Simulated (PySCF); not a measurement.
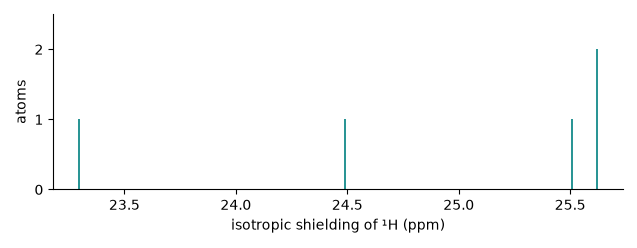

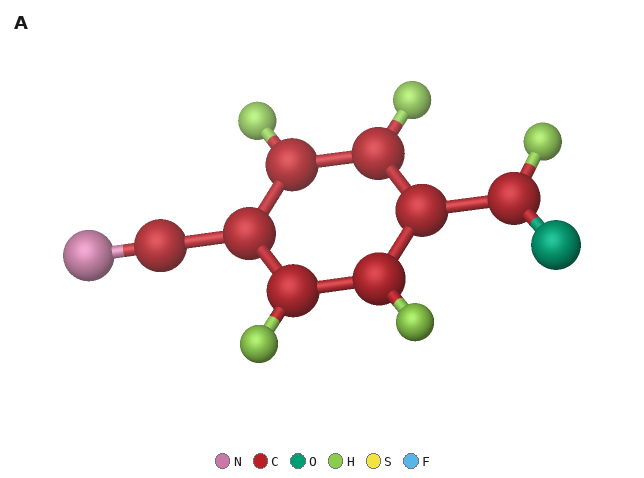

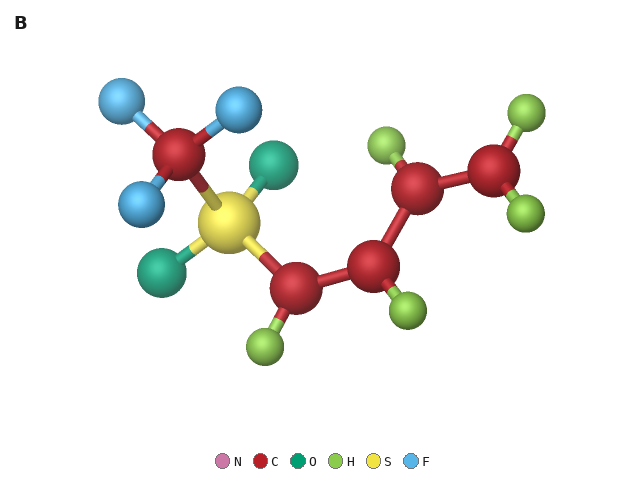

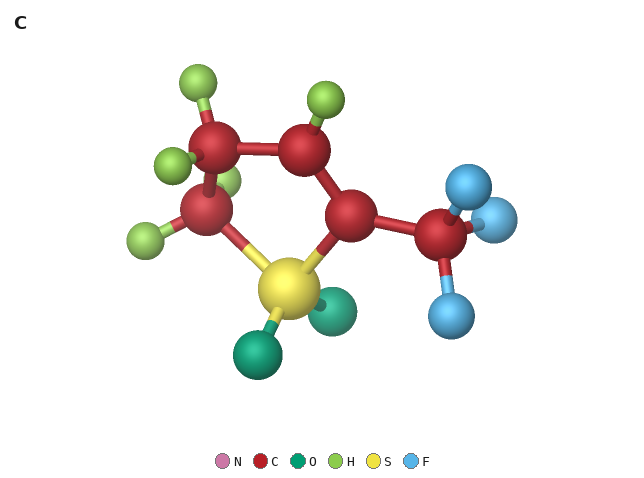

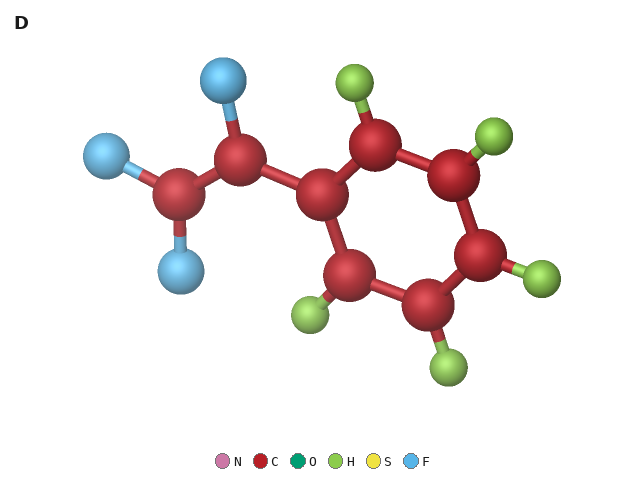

The sticks are computed shieldings of one of the molecules, for one fixed geometry (GFN2-xTB) with near-equal lines merged to their mean. Low shielding means a high chemical shift. Method: GIAO PBE0/pcSseg-1 NMR shielding, non-relativistic, gas phase (PySCF 2.14.0).

### Which molecule gives this pattern?

B, `C=C/C=C\S(=O)(=O)C(F)(F)F`. Its 5 H atoms give lines at 23.30, 24.49, 25.51, 25.62 (2 atoms) ppm.

Run times: 4 timed runs behind this (PBE0/pcSseg-1 NMR shielding; inputs of 15 to 16 atoms) took 24 to 48 s of wall time each, on one thread (processor not recorded).
